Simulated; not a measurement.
# 1T-PtSSe bilayer, like faces together: how its atoms lie

1T-PtSSe bilayer, like faces together; a = 3.629 Å in the plane. The picture shows the structure after relaxing cell and atoms with PBE with D3(BJ) dispersion.

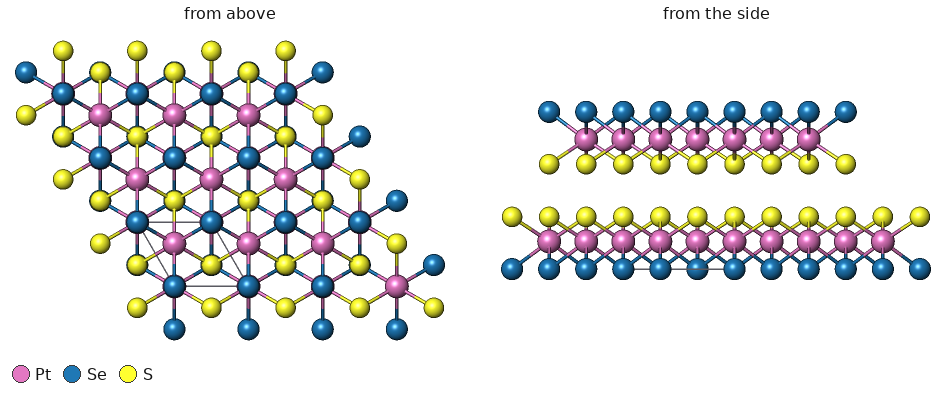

Two layers lie on one another. The gap between them, from the highest nuclei of one to the lowest of the next, measures 2.58 Å, and no bonds cross it. The closest atoms on its two sides are 3.32 Å apart. Around each Pt lie three Se and three S, at the corners of a distorted octahedron, 2.42–2.49 Å away. Seen from above, the upper and lower neighbours of Pt show at different places, turned by about 60°, which tells the octahedron from a prism.

Cost of the run (cell relaxation, PBE-D3(BJ), PtSeS, 6 atoms, k-mesh 12×12×1, cutoff 420 eV): 1.7 min of wall time on 4 threads of Intel Xeon Platinum 8175M at 2.50GHz (Skylake/Cascade Lake), shared host.
